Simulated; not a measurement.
# Nudged elastic band, with input and output: BH₄F

BH₄F, computed with RKS PBE0-D4/def2-SVP.

It belongs to a series of runs on one base structure; here: band between the two ends. Figures and captions count atoms from 1; the log counts them from 0 in places.

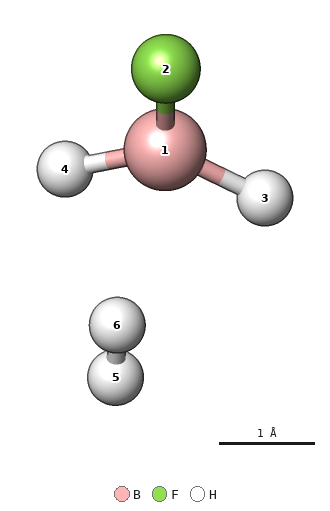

**Figure 1.** The starting structure (ball-and-stick view, seen at an oblique angle; atoms are numbered from 1 in the order of the input). Bond lengths as drawn: B–F 1.32 Å, B–H 1.21 Å and H–H 0.76 Å.

Input file
```yaml
crystal:
  periodic: [false, false, false]
  atoms:
    - { symbol: B, position_ang: [-0.009278, 0.4495, 0.025283] }
    - { symbol: F, position_ang: [-0.019343, 0.904121, 1.261896] }
    - { symbol: H, position_ang: [1.063561, 0.296143, -0.510912] }
    - { symbol: H, position_ang: [-1.074023, 0.229753, -0.503896] }
    - { symbol: H, position_ang: [0.079743, -2.371733, 0.65506] }
    - { symbol: H, position_ang: [0.070741, -2.033683, 1.336769] }
basis:
  gaussian: { orbitals: def2-SVP }
hamiltonian:
  xc: pbe0
  dispersion: d4
neb:
  order_check: false
  images: 5
  f_tol: 0.05
  max_iterations: 60
  spring: 0.5
  final_atoms:
    - { symbol: B, position_ang: [0.01423265, -0.35144362, -0.2159031] }
    - { symbol: F, position_ang: [0.01025253, -0.04661472, 1.65677945] }
    - { symbol: H, position_ang: [1.0396289, 0.2183552, -0.50208387] }
    - { symbol: H, position_ang: [-1.0450843, 0.1555273, -0.49661954] }
    - { symbol: H, position_ang: [0.05106747, -1.56238738, -0.09040812] }
    - { symbol: H, position_ang: [0.04130375, -0.93933578, 1.91243517] }
  initial_path:
    images:
      - { positions_ang: [[-0.009278, 0.4495, 0.025283], [-0.019343, 0.904121, 1.261896], [1.063561, 0.296143, -0.510912], [-1.074023, 0.229753, -0.503896], [0.079743, -2.371733, 0.65506], [0.070741, -2.033683, 1.336769]] }
      - { positions_ang: [[-0.00645398, 0.30224941, 0.01981128], [-0.01323117, 0.59370871, 1.40076529], [1.05229526, 0.20484586, -0.5358862], [-1.05975933, 0.15919804, -0.53132079], [0.07459368, -2.05256302, 0.58640186], [0.06395653, -1.73333801, 1.32442855]] }
      - { positions_ang: [[-0.00362995, 0.15499881, 0.01433956], [-0.00711934, 0.28329642, 1.53963458], [1.04102952, 0.11354873, -0.56086039], [-1.04549566, 0.08864308, -0.55874558], [0.06944436, -1.73339303, 0.51774372], [0.05717207, -1.43299301, 1.31208811]] }
      - { positions_ang: [[-0.00080593, 0.00774822, 0.00886784], [-0.00100751, -0.02711586, 1.67850387], [1.02976378, 0.02225159, -0.58583459], [-1.03123199, 0.01808812, -0.58617037], [0.06429504, -1.41422305, 0.44908558], [0.0503876, -1.13264802, 1.29974766]] }
      - { positions_ang: [[0.00420693, -0.11198239, -0.0660558], [0.00274583, -0.03361548, 1.67126239], [1.03305216, 0.08761946, -0.55791768], [-1.03584942, 0.06390118, -0.55632009], [0.05988585, -1.46361116, 0.26925435], [0.04735965, -1.0682106, 1.50397683]] }
      - { positions_ang: [[0.00921979, -0.231713, -0.14097945], [0.00649918, -0.0401151, 1.66402092], [1.03634053, 0.15298733, -0.53000077], [-1.04046686, 0.10971424, -0.52646982], [0.05547666, -1.51299927, 0.08942312], [0.0443317, -1.00377319, 1.708206]] }
      - { positions_ang: [[0.01423265, -0.35144362, -0.2159031], [0.01025253, -0.04661472, 1.65677945], [1.0396289, 0.2183552, -0.50208387], [-1.0450843, 0.1555273, -0.49661954], [0.05106747, -1.56238738, -0.09040812], [0.04130375, -0.93933578, 1.91243517]] }
```

Run on 1 thread of AMD EPYC (Zen 3), 32 GiB of memory available, shared host.

Command:
```bash
dft run input.yaml --threads 1 --pin off --max-ram 2048MiB --backend cpu --events-out ev --progress --plain --runs-dir out
```

What the program printed
```
Engine: dft, x86_64-unknown-linux-gnu
Functional definition: PBE0
  parameter a = 0.25
  parameter kappa = 0.804
  parameter beta = 0.06672455060314922
  exchange = (1 - a)*pbe_x(kappa = kappa, mu = beta*pi^2/3) + a*exact_x
  correlation = pbe_c(beta = beta)
519 factors; integrals over basis functions are off by at most 4.2e-4 eV
mean field evaluation 1: about -3451.1385 eV, gradient 2.0e1 eV
mean field evaluation 2: about -3450.7855 eV, gradient 2.7e1 eV
mean field evaluation 4: about -3451.8562 eV, gradient 4.2e-1 eV
mean field evaluation 8: about -3451.8550 eV, gradient 3.7e-3 eV
mean field -3451.85500569 eV, -126.8533317078 hartree, gradient 6.1e-5 eV, S^2 0.000000; 0 other end points of the search recorded, 0 dependent functions left out
the calculation of the forces begins
reference -3451.85502666 eV, -126.8533324784 hartree; 9, 9 occupied and 39, 39 virtual orbitals, 519 factors
521 factors; integrals over basis functions are off by at most 1.4e-3 eV
mean field evaluation 16: about -3450.6729 eV, gradient 5.4e-1 eV
mean field -3450.67473314 eV, -126.8099574917 hartree, gradient 1.6e-5 eV, S^2 0.000000; 0 other end points of the search recorded, 0 dependent functions left out
[... from here on the field's lines of each further geometry are left out, up to the last ...]
NEB iter   1: max|band force component| = 4.310e0 eV/Å  barrier→ = 2.5570 eV  barrier← = 1.3779 eV  Δτ_max = 0.2000 Å  (140 SCF iters)
NEB iter   2: max|band force component| = 2.751e0 eV/Å  barrier→ = 1.5081 eV  barrier← = 0.3290 eV  Δτ_max = 0.2000 Å  (125 SCF iters)
NEB iter   3: max|band force component| = 3.545e0 eV/Å  barrier→ = 1.5991 eV  barrier← = 0.4200 eV  Δτ_max = 0.1031 Å  (119 SCF iters)
NEB iter   4: max|band force component| = 4.240e0 eV/Å  barrier→ = 1.7448 eV  barrier← = 0.5657 eV  Δτ_max = 0.0499 Å  (116 SCF iters)
NEB iter   5: max|band force component| = 2.956e0 eV/Å  barrier→ = 1.6051 eV  barrier← = 0.4260 eV  Δτ_max = 0.0986 Å  (108 SCF iters)
NEB iter   6: max|band force component| = 1.232e0 eV/Å  barrier→ = 1.5032 eV  barrier← = 0.3241 eV  Δτ_max = 0.0973 Å  (111 SCF iters)
NEB iter   7: max|band force component| = 9.032e-1 eV/Å  barrier→ = 1.4338 eV  barrier← = 0.2548 eV  Δτ_max = 0.1874 Å  (113 SCF iters)
NEB iter   8: max|band force component| = 1.661e0 eV/Å  barrier→ = 1.3658 eV  barrier← = 0.1867 eV  Δτ_max = 0.0984 Å  (111 SCF iters)
NEB iter   9: max|band force component| = 1.066e0 eV/Å  barrier→ = 1.3468 eV  barrier← = 0.1677 eV  Δτ_max = 0.1007 Å  (110 SCF iters)
NEB iter  10: max|band force component| = 1.127e0 eV/Å  barrier→ = 1.3778 eV  barrier← = 0.1987 eV  CI = image 4  Δτ_max = 0.1142 Å  (113 SCF iters)
NEB iter  11: max|band force component| = 5.144e-1 eV/Å  barrier→ = 1.5050 eV  barrier← = 0.3259 eV  CI = image 4  Δτ_max = 0.1101 Å  (112 SCF iters)
NEB iter  12: max|band force component| = 1.683e-1 eV/Å  barrier→ = 1.4946 eV  barrier← = 0.3155 eV  CI = image 4  Δτ_max = 0.0332 Å  (110 SCF iters)
NEB iter  13: max|band force component| = 9.992e-2 eV/Å  barrier→ = 1.4949 eV  barrier← = 0.3159 eV  CI = image 4  Δτ_max = 0.0070 Å  (97 SCF iters)
the calculation of the forces begins
reference -3450.60235856 eV, -126.8072977748 hartree; 9, 9 occupied and 39, 39 virtual orbitals, 521 factors
519 factors; integrals over basis functions are off by at most 1.8e-3 eV
mean field -3450.35846581 eV, -126.7983348817 hartree, gradient 1.3e-5 eV, S^2 0.000000; 1 other end points of the search recorded, 0 dependent functions left out
the calculation of the forces begins
reference -3450.35848496 eV, -126.7983355853 hartree; 9, 9 occupied and 39, 39 virtual orbitals, 519 factors
NEB iter  14: max|band force component| = 2.827e-2 eV/Å  barrier→ = 1.4949 eV  barrier← = 0.3159 eV  CI = image 4  Δτ_max = 0.0000 Å  (196 SCF iters)
```

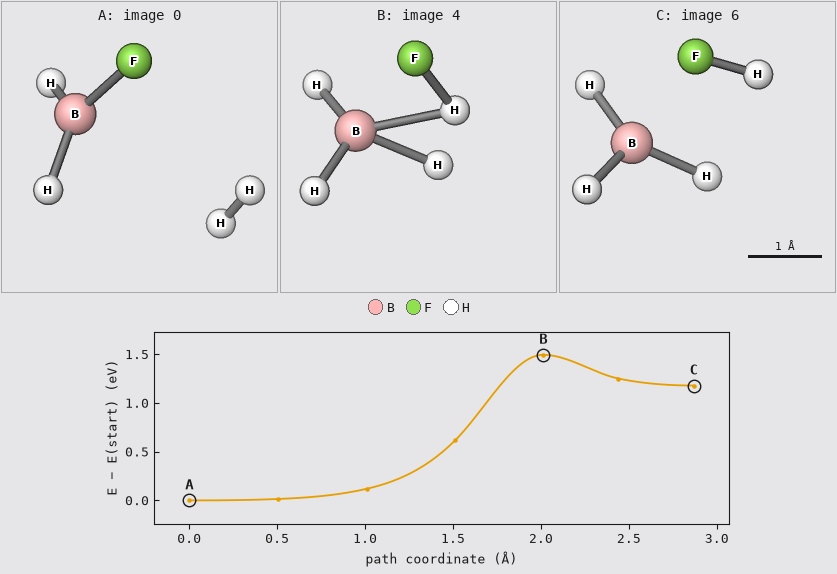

**Figure 2.** Images of the last band (counted from 0; ball-and-stick, seen at a tilt) above the energy along the path; the line is a cubic interpolation that uses the forces. The highest image is number 4, 1.495 eV above the start and 0.316 eV above the end (the climbing image); the end lies 1.179 eV above the start. The path is 2.87 Å long. The band converged in 14 iterations.

```
Total energy: -3450.39125259 eV, -126.7995397736 hartree
Atom 0 at     0.013375    -0.233322     0.020437 Å, force    -0.011861    -0.012138     0.021940 eV/Å
Atom 1 at     0.011271     0.063158     1.622821 Å, force     0.001427    -0.012571    -0.016265 eV/Å
Atom 2 at     1.061862     0.109515    -0.457149 Å, force     0.000383     0.001699     0.000069 eV/Å
Atom 3 at    -1.056209     0.055046    -0.446513 Å, force     0.004059     0.005015    -0.006524 eV/Å
Atom 4 at     0.046445    -1.518810     0.285203 Å, force     0.000515     0.002500    -0.006828 eV/Å
Atom 5 at     0.034657    -1.001487     1.239401 Å, force     0.005476     0.015495     0.007609 eV/Å
Dipole moment:     0.007015    -0.270764     0.075070 e Å
this run last wrote the band of iteration 14 to [file]
```

The last band as extended XYZ (Å, eV, eV/Å)
```
6
Properties=species:S:1:pos:R:3:forces:R:3 image=0 energy=-3451.88617
B    -0.0093    0.4495    0.0253   -0.0001   0.0023   0.0010
F    -0.0193    0.9041    1.2619    0.0000  -0.0008  -0.0020
H     1.0636    0.2961   -0.5109   -0.0004  -0.0007  -0.0004
H    -1.0740    0.2298   -0.5039    0.0005  -0.0005  -0.0004
H     0.0797   -2.3717    0.6551   -0.0002   0.0058  -0.0019
H     0.0707   -2.0337    1.3368    0.0002  -0.0060   0.0037
6
Properties=species:S:1:pos:R:3:forces:R:3 image=1 energy=-3451.87134
B    -0.0055    0.3089    0.0891   -0.0018   0.0290  -0.0138
F    -0.0126    0.8181    1.3071    0.0000   0.0271  -0.0071
H     1.0640    0.1426   -0.4502   -0.0007   0.0159  -0.0007
H    -1.0708    0.0876   -0.4388    0.0009   0.0136  -0.0002
H     0.0938   -2.0559    0.5164    0.0009  -0.0392   0.0129
H     0.0425   -1.8272    1.2405    0.0007  -0.0464   0.0089
6
Properties=species:S:1:pos:R:3:forces:R:3 image=2 energy=-3451.76640
B     0.0023    0.1481    0.1538   -0.0085   0.1818   0.0058
F    -0.0072    0.6195    1.4004   -0.0033   0.2035  -0.0866
H     1.0641    0.0574   -0.4195    0.0105   0.0277   0.0306
H    -1.0566    0.0000   -0.4127   -0.0114   0.0281   0.0287
H     0.0665   -1.8004    0.4107    0.0062  -0.1669   0.0192
H     0.0423   -1.5504    1.1315    0.0065  -0.2743   0.0022
6
Properties=species:S:1:pos:R:3:forces:R:3 image=3 energy=-3451.26912
B     0.0103   -0.0508    0.1750   -0.0217   0.7218   0.6236
F     0.0059    0.3271    1.5248   -0.0193   0.9601  -0.3625
H     1.0556    0.0588   -0.4320   -0.0324  -0.1381   0.1187
H    -1.0436    0.0112   -0.4240    0.0406  -0.1314   0.1140
H     0.0468   -1.6039    0.3462    0.0059  -0.3188   0.1903
H     0.0364   -1.2684    1.0743    0.0269  -1.0936  -0.6841
6
Properties=species:S:1:pos:R:3:forces:R:3 image=4 energy=-3450.39123
B     0.0134   -0.2333    0.0204   -0.0119  -0.0121   0.0219
F     0.0113    0.0632    1.6228    0.0014  -0.0126  -0.0163
H     1.0619    0.1095   -0.4571    0.0004   0.0017   0.0001
H    -1.0562    0.0550   -0.4465    0.0041   0.0050  -0.0065
H     0.0464   -1.5188    0.2852    0.0005   0.0025  -0.0068
H     0.0347   -1.0015    1.2394    0.0055   0.0155   0.0076
6
Properties=species:S:1:pos:R:3:forces:R:3 image=5 energy=-3450.63523
B     0.0148   -0.3221   -0.1368   -0.0047  -0.0917  -0.1431
F     0.0123   -0.0137    1.6888    0.0021  -0.0513   0.0522
H     1.0539    0.1769   -0.4818   -0.0042   0.0468  -0.0300
H    -1.0544    0.1167   -0.4717    0.0038   0.0490  -0.0340
H     0.0496   -1.5309    0.1107    0.0020  -0.0120  -0.1427
H     0.0352   -0.9528    1.5550    0.0010   0.0592   0.2976
6
Properties=species:S:1:pos:R:3:forces:R:3 image=6 energy=-3450.70709
B     0.0142   -0.3514   -0.2159    0.0002  -0.0036   0.0013
F     0.0103   -0.0466    1.6568   -0.0003   0.0094  -0.0029
H     1.0396    0.2184   -0.5021   -0.0011  -0.0022  -0.0001
H    -1.0451    0.1555   -0.4966    0.0013  -0.0022   0.0003
H     0.0511   -1.5624   -0.0904   -0.0002   0.0066  -0.0067
H     0.0413   -0.9393    1.9124    0.0001  -0.0081   0.0082
```

Results in brief

- outcome: converged
- highest image above the start: 1.495 eV
- highest image above the end: 0.316 eV
- wall time: 47 s
- peak memory: 0.1 GiB

Whether the highest image is a saddle point, and of what order, was not checked.
